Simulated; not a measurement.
BH$_{4}$SOF: several calculations on one system

Part 1: Relaxation

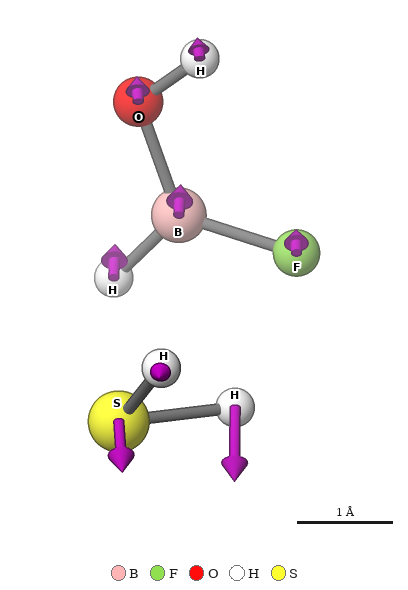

A relaxation of BH4SOF. The starting structure is drawn; purple arrows show the displacements, 3 times their true length. The two geometries are superimposed by the best rigid fit.

Style: ball-and-stick. Shown from a free direction.

The run was meant to prepare an end point of a later path (reaction) calculation, from a guessed geometry; whether the relaxed structure still is that end point isn't judged here.

Method: RKS PBE0/def2-SVP.

The input:
```yaml
crystal:
  periodic: [false, false, false]
  atoms:
    - { symbol: B, position_ang: [-0.061816, -0.281054, -0.157565] }
    - { symbol: F, position_ang: [-0.056691, -0.660648, 1.120745] }
    - { symbol: O, position_ang: [1.051022, -0.432734, -0.893452] }
    - { symbol: H, position_ang: [1.796096, -0.773012, -0.384149] }
    - { symbol: H, position_ang: [-1.077962, 0.098194, -0.66574] }
    - { symbol: S, position_ang: [-0.031985, 2.493215, 1.211513] }
    - { symbol: H, position_ang: [1.20793, 2.547608, 1.742064] }
    - { symbol: H, position_ang: [-0.315793, 1.313932, 1.863683] }
basis:
  gaussian: { orbitals: def2-SVP }
hamiltonian:
  xc: pbe0
relax:
  f_tol: 0.03
  max_steps: 50
output:
  orbitals: {}
```

Command:
```bash
dft run input.yaml --threads 1 --pin off --max-ram 2048MiB --backend cpu --events-out ev --progress --plain --runs-dir out
```

Question: What happened in the run?

Answer: The largest move after the best rigid fit is that of H8, 0.31 Å. By element the largest moves are H 0.31 Å, S 0.24 Å, B 0.15 Å, F 0.12 Å, O 0.11 Å. Among the contacts that change: S6–H8 1.377 → 1.349 Å, B1–F2 1.333 → 1.338 Å. After 6 geometry steps the energy has fallen by 1.31 kcal/mol. The largest force component goes from 0.74 to 0.017 eV/Å. Cost: 17 s on 1 thread of AMD EPYC 7R43 64-Core Processor (Zen 3) (shared host), peak memory 0.16 GiB.

Part 2: Relaxation

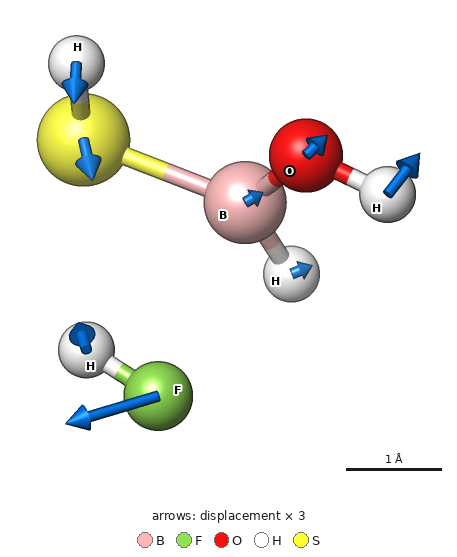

This is a relaxation of BH4SOF. The starting structure is drawn; blue arrows show the displacements, magnified 3 times. The two geometries are superimposed by the best rigid fit.

Style: ball-and-stick. Shown at a tilt.

The run was meant to prepare an end point of a later path (reaction) calculation, from a guessed geometry; whether the relaxed structure still is that end point isn't judged here.

Theory: RKS PBE0/def2-SVP. (no spin polarisation; force threshold 0.03 eV/Å; at most 50 steps)

Describe the change and its energy.

The largest move after the best rigid fit is that of the F atom, 0.36 Å. Largest moves by element: F 0.36 Å, H 0.20 Å, S 0.17 Å, O 0.11 Å, B 0.08 Å. Near-neighbour distances that change, for instance: B–S 1.866 → 1.823 Å, F–H 0.924 → 0.933 Å. After 8 accepted moves (11 points after the start) the energy has fallen by 7.73 kJ/mol. Largest force component: 0.79 eV/Å at the start, 0.027 eV/Å at the end. The line search rejected the trial steps at points 4, 7, 10 of the run, counted from 0. Cost: 30 s on 1 thread of AMD EPYC 7R43 64-Core Processor (Zen 3) (shared host), peak memory 0.16 GiB.

Limits of the set-up: the start holds two separate molecules, 2.5 Å apart at their closest, whose relative position is a soft coordinate and is computed without a dispersion correction.

Part 3: Path

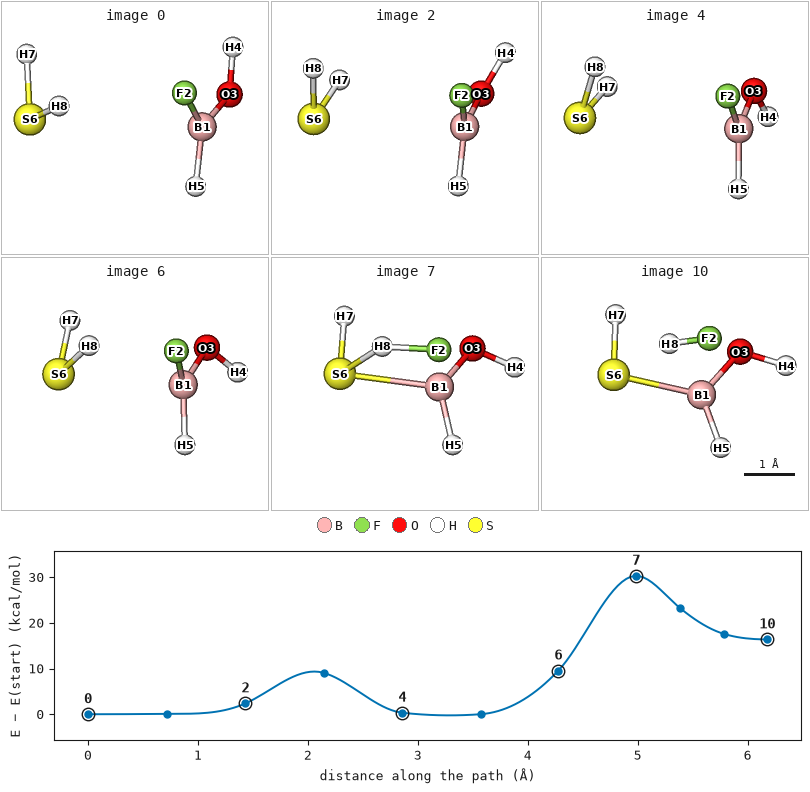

A nudged-elastic-band calculation for BH₄SOF, made up at the start of BH2OF and H₂S. Images are numbered from 0 (start) to 10 (end). The picture is a ball-and-stick view, seen at a tilt.

Method: RKS PBE0/def2-SVP. Set-up: 9 movable images; climbing image; force threshold 0.03 eV/Å; iteration limit 49; starting path through a guess of the saddle point.

**What happens along the path, and what is the barrier?**

The path has more than one stage, and so few images may leave a stage unresolved. Breaking: B1–F2 (1.34 → 1.62 at the top → 2.84 Å), S6–H8 (1.35 → 1.62 at the top → 2.27 Å). Forming: B1–S6 (3.47 → 2.02 at the top → 1.82 Å), F2–H8 (2.54 → 1.17 at the top → 0.93 Å). Forward barrier 30.3 kcal/mol, backward barrier 13.9 kcal/mol, with image 7 at the top; the reaction energy is +16.4 kcal/mol. The band converged in 39 iterations. The largest component of the band force went from 7.7 to 0.02 eV/Å. The climbing image converged on the top of the path. Its vibrational analysis gives one imaginary mode (890i cm⁻¹), as a transition state must have.

Limits of the set-up: the start holds two separate molecules, 2.5 Å apart at their closest, whose relative position is a soft coordinate and is computed without a dispersion correction.

The run took 11 min on 1 thread of AMD EPYC 7R43 64-Core Processor (Zen 3), with other jobs on the host, peak memory 0.17 GiB.
